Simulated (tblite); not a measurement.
```xyz
32
charge 0, multiplicity 1
B     2.2300    2.2124   -0.3974
C     2.9830    0.8352   -0.3184
C     4.1129    0.1995   -0.8071
C     4.2202   -1.1948   -0.6750
C     3.2293   -2.0006   -0.1445
C     2.0431   -1.4283    0.3628
C     0.8166   -2.1098    0.6938
C    -0.3239   -1.4024    1.0144
C    -1.7832   -1.5772    0.8960
C    -2.7748   -2.3044    0.2483
C    -3.8524   -1.4421   -0.1419
C    -3.5536   -0.1209    0.2102
C    -3.8073    1.2310   -0.1975
C    -2.8555    2.2201   -0.1091
C    -1.5105    1.9860    0.3776
C    -0.3106    2.6082    0.0444
N     0.9112    2.0008    0.2030
C     0.9261    0.6985    0.6863
C     2.0625   -0.0236    0.3177
C    -0.1623    0.0329    1.1123
C    -1.3932    0.7173    0.9978
C    -2.3406   -0.2478    0.9263
H     2.5268    3.2208   -0.8988
H     4.8991    0.7445   -1.3093
H     5.1121   -1.6713   -1.0583
H     3.3559   -3.0743   -0.1463
H     0.7855   -3.1811    0.5518
H    -2.7333   -3.3455   -0.0222
H    -4.7020   -1.7792   -0.7103
H    -4.7418    1.4726   -0.6881
H    -3.0840    3.1936   -0.5201
H    -0.2942    3.5487   -0.4896
```

Describe the molecule in this file.

The molecule is C20H10BN. As SMILES it reads `B1c2cccc3cc4c5ccc6ccc7cn1c(c23)c4c7c65`. Independent rings (smallest set): 3 of 5 members, 4 of 6 members, 6 of them aromatic. Among its groups: B–H bond. This geometry has C1 symmetry.

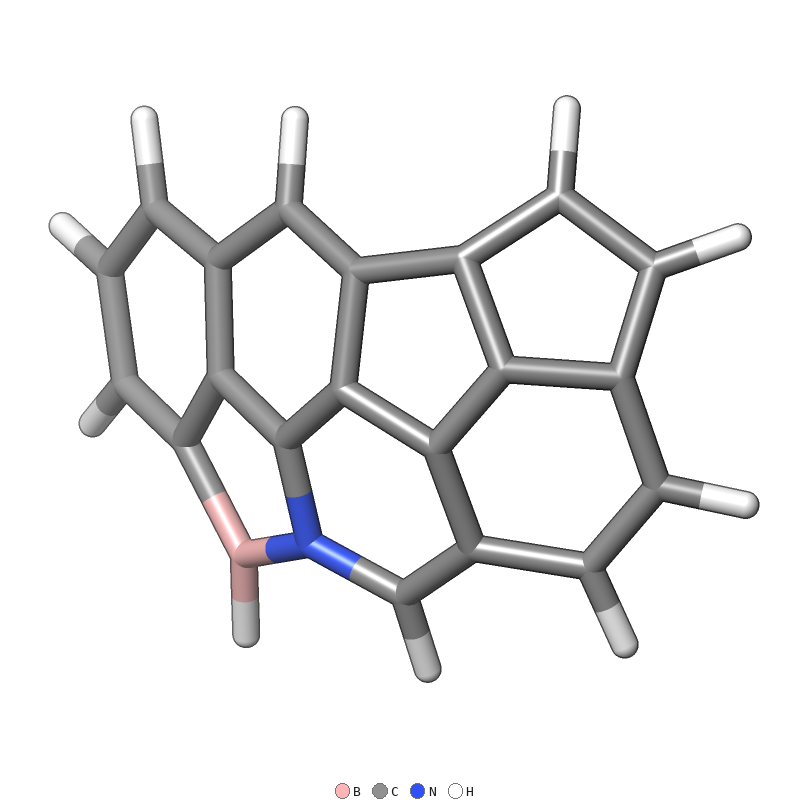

Source: calculation with tblite.

Cost: the GFN2-xTB harmonic vibrations run behind this (32 atoms in its input) took 4 s on one thread of Arm Neoverse V1, with a peak memory of 0.18 GiB. The host was shared with other jobs, which can slow a run.
